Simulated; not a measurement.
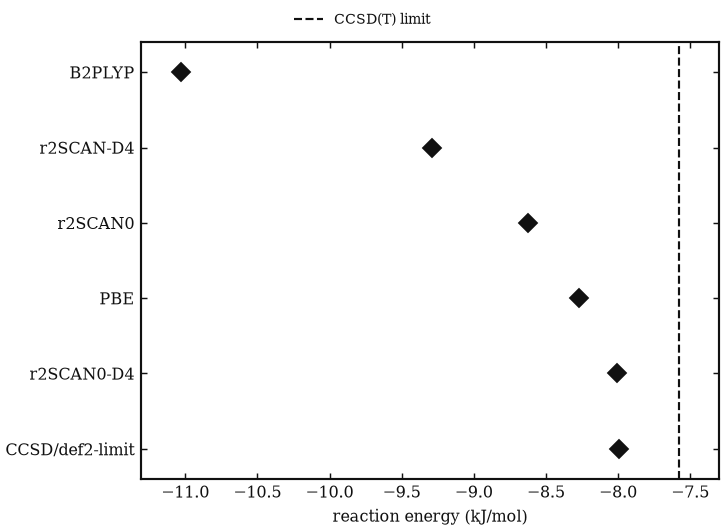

Electronic reaction energy of CH₈BNSi (BN[SiH2]C) + CH₄O (CO) → CH₅BO (BOC) + CH₇NSi (C[SiH2]N) (SMILES in brackets) at several levels (functionals in def2-TZVPP unless a basis is named), isolated molecules at PBE0-D4 triple-zeta geometries, minima by their frequencies, no zero-point or thermal terms. The line is frozen-core CCSD(T) at the basis limit (MP2 extrapolated from triple and quadruple zeta, plus CCSD(T) less MP2 in a smaller set). B2PLYP holds a correlation term that converges slowly with the basis, so part of the distance to the limit is basis error. No dispersion term is added to B2PLYP, r2SCAN0 and PBE.

Question: What range do the values span, the line included?

Answer: From −11.0 kJ/mol (B2PLYP) to −7.6 kJ/mol (CCSD(T) limit).

Question: Give the values.

Answer:
```
          level  kJ/mol  less CCSD(T) limit
         B2PLYP   −11.0                −3.5
      r2SCAN-D4    −9.3                −1.7
        r2SCAN0    −8.6                −1.0
            PBE    −8.3                −0.7
     r2SCAN0-D4    −8.0                −0.4
CCSD/def2-limit    −8.0                −0.4
  CCSD(T) limit    −7.6                 0.0
```

Caveats: one conformer of each flexible molecule.
